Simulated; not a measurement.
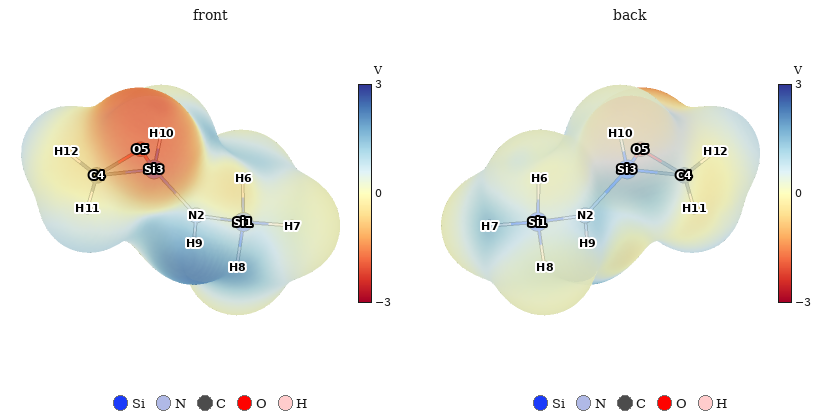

Figure 1: CH7NOSi2 (SMILES [SiH3]N[SiH]1CO1). The electrostatic potential painted on the density surface at 0.002 e/bohr³, seen from the front and from behind; the colour scale runs from red (negative) to blue (positive).

Theory: RKS B3LYP/def2-mTZVP.

The calculation's input:

```
crystal:
  periodic: [false, false, false]
  atoms:
    - { symbol: Si, position_ang: [-0.5929, -1.2353, 1.5917] }
    - { symbol: "N", position_ang: [-0.5521, 0.2421, 0.699] }
    - { symbol: Si, position_ang: [0.3871, 0.0245, -0.6661] }
    - { symbol: C, position_ang: [0.2991, 1.2424, -2.0218] }
    - { symbol: O, position_ang: [1.0535, 1.525, -0.922] }
    - { symbol: H, position_ang: [-1.1849, -2.2524, 0.719] }
    - { symbol: H, position_ang: [0.7289, -1.5291, 2.1017] }
    - { symbol: H, position_ang: [-1.509, -0.9275, 2.7141] }
    - { symbol: H, position_ang: [-0.1293, 0.9935, 1.3093] }
    - { symbol: H, position_ang: [1.6034, -0.8531, -0.4778] }
    - { symbol: H, position_ang: [-0.7445, 1.7233, -2.0731] }
    - { symbol: H, position_ang: [0.7176, 0.9914, -2.94] }
basis:
  gaussian: { orbitals: def2-mTZVP }
hamiltonian:
  xc: b3lyp
relax:
  f_tol: 0.015
  max_steps: 40
output:
  orbitals: {}
```

Run with:

```sh
dft run input.yaml --threads 2 --pin off --max-ram 3072MiB --backend cpu --events-out ev --progress --plain --runs-dir out
```

The fields are those of the relaxed geometry.

Where is the surface potential most negative and most positive?

Answer. The most negative region (about −1.9 V) lies over O5, the most positive (about +2.2 V) over H9. O5 is a likely acceptor of a hydrogen bond.

The B3LYP/def2-mTZVP relaxation behind this (12 atoms in its input) needed 2.2 min (wall time) on 2 threads of Arm Neoverse V1, with a peak memory of 0.3 GiB. The host was shared with other jobs. The program was a development build.
